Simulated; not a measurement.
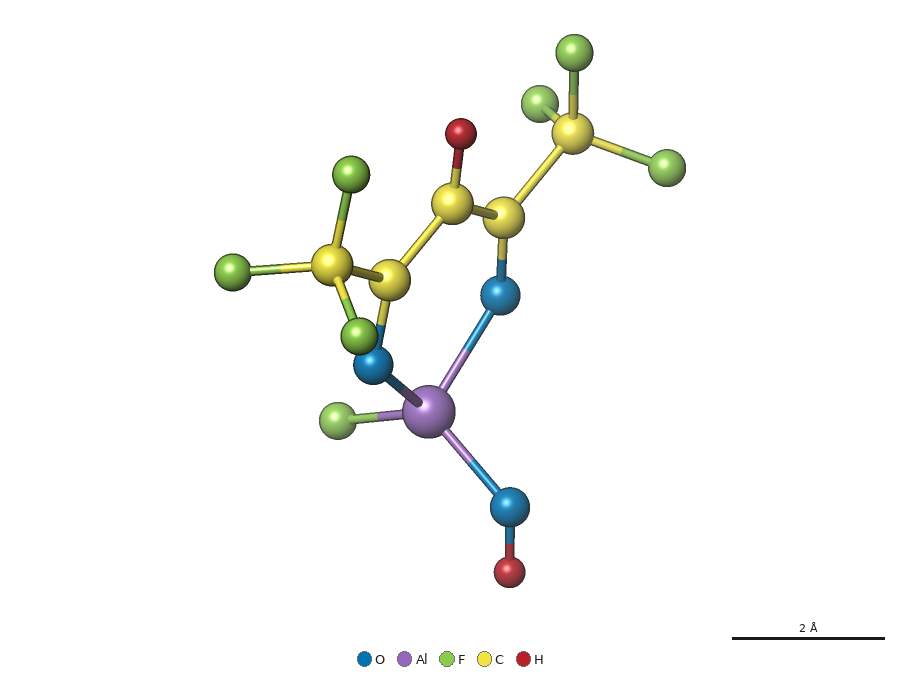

The structure as it stands in the input.

Input file:

```yaml
crystal:
  periodic: [false, false, false]
  atoms:
    - {symbol: O, position_ang: [1.505547, -0.075074, 2.917605]}
    - {symbol: Al, position_ang: [0.064650, -0.443055, 2.126844]}
    - {symbol: F, position_ang: [-1.236681, -1.102242, 2.893077]}
    - {symbol: O, position_ang: [-0.498553, 1.012017, 1.177816]}
    - {symbol: C, position_ang: [-0.525597, 1.130206, -0.075756]}
    - {symbol: C, position_ang: [-1.034818, 2.496416, -0.555038]}
    - {symbol: F, position_ang: [-1.052593, 2.578744, -1.883148]}
    - {symbol: F, position_ang: [-2.268324, 2.698012, -0.105876]}
    - {symbol: F, position_ang: [-0.248123, 3.458031, -0.085797]}
    - {symbol: C, position_ang: [-0.150192, 0.166749, -1.002112]}
    - {symbol: C, position_ang: [0.302519, -1.069430, -0.561336]}
    - {symbol: C, position_ang: [0.711072, -2.143036, -1.579208]}
    - {symbol: F, position_ang: [0.569730, -1.715601, -2.831525]}
    - {symbol: F, position_ang: [-0.043401, -3.224117, -1.417488]}
    - {symbol: F, position_ang: [1.982174, -2.478701, -1.391609]}
    - {symbol: O, position_ang: [0.423401, -1.436876, 0.637195]}
    - {symbol: H, position_ang: [1.675314, -0.216332, 3.845284]}
    - {symbol: H, position_ang: [-0.213724, 0.375689, -2.056930]}
basis:
  gaussian: {orbitals: def2-SVP}
hamiltonian: {xc: {name: PBE}, dispersion: d4}
md: {timestep: 0.5 fs, n_steps: 20, ensemble: nve, temperature: 700, initial_velocities: maxwell_boltzmann, seed: 170}
```

Command:

```sh
dft run in.yaml --threads 11 --pin off --events-out ev --progress --plain --max-ram 110592MiB --backend cuda --devices 0, --max-vram 75GiB
```

Output (its end):

```
mean field -36920.29815871 eV, -1356.7959318557 hartree, gradient 2.2e-5 eV, S^2 0.000000; 1 other end points of the search recorded, 0 dependent functions left out
the calculation of the forces begins
reference -36920.29820030 eV, -1356.7959333840 hartree; 66, 66 occupied and 172, 172 virtual orbitals, 2564 factors
md step    20: t =    10.00 fs  T =   516.1 K  F+E_penalty+E_count = -36920.86935772 eV  E_kin = 1.067356 eV  conserved = -36919.80200167 eV  (35 SCF iters, 3 dispersion substeps)
Total energy: -36920.86939931 eV, -1356.8169245605 hartree
Atom 0 at     1.483293    -0.006084     2.883442 Å, force     2.214002    -0.073870     2.906524 eV/Å
Atom 1 at     0.091339    -0.414737     2.127334 Å, force    -1.810199    -0.129473    -1.394375 eV/Å
Atom 2 at    -1.244936    -1.126542     2.786699 Å, force    -0.627567    -0.327032     0.597987 eV/Å
Atom 3 at    -0.534876     1.106888     1.227729 Å, force     0.803975    -0.710823    -1.653215 eV/Å
Atom 4 at    -0.459728     1.164564    -0.074408 Å, force    -0.701556    -0.953200     0.284287 eV/Å
Atom 5 at    -0.999659     2.489616    -0.552747 Å, force    -1.000202    -0.122327    -0.468590 eV/Å
Atom 6 at    -1.070881     2.647023    -1.911670 Å, force     0.166471    -0.203045     0.871438 eV/Å
Atom 7 at    -2.247769     2.625466    -0.037540 Å, force     0.095263     0.150448    -0.443091 eV/Å
Atom 8 at    -0.225625     3.410026    -0.026455 Å, force     0.661329     1.422891     0.056480 eV/Å
Atom 9 at    -0.113173     0.157857    -1.020540 Å, force    -0.134823     0.438854     0.765994 eV/Å
Atom 10 at     0.267858    -1.111207    -0.598791 Å, force    -0.353818     0.682381     1.458520 eV/Å
Atom 11 at     0.670020    -2.157079    -1.604211 Å, force     0.008184    -0.738431     0.931283 eV/Å
Atom 12 at     0.566597    -1.799480    -2.873519 Å, force    -0.367596     0.347637    -0.751827 eV/Å
Atom 13 at    -0.019283    -3.289500    -1.391338 Å, force    -0.221527    -0.192321    -0.224557 eV/Å
Atom 14 at     1.949583    -2.384373    -1.333010 Å, force     1.317414    -0.531023    -0.129795 eV/Å
Atom 15 at     0.384156    -1.452941     0.640020 Å, force     0.146545    -0.247595    -1.015500 eV/Å
Atom 16 at     1.639021    -0.311111     3.830107 Å, force    -0.078060     0.588548    -1.578864 eV/Å
Atom 17 at    -0.174356     0.287956    -2.098972 Å, force    -0.117835     0.598380    -0.212698 eV/Å
Dipole moment:     0.236100     0.058928    -0.326718 e Å
```

The calculation finished and met its thresholds.

Time and hardware: the calculation behind this (18 atoms in its input) needed 14 s of wall time on one NVIDIA H100 GPU, with 11 threads of AMD EPYC 7R13. The host was shared, so the time is rough. The program was a development build.
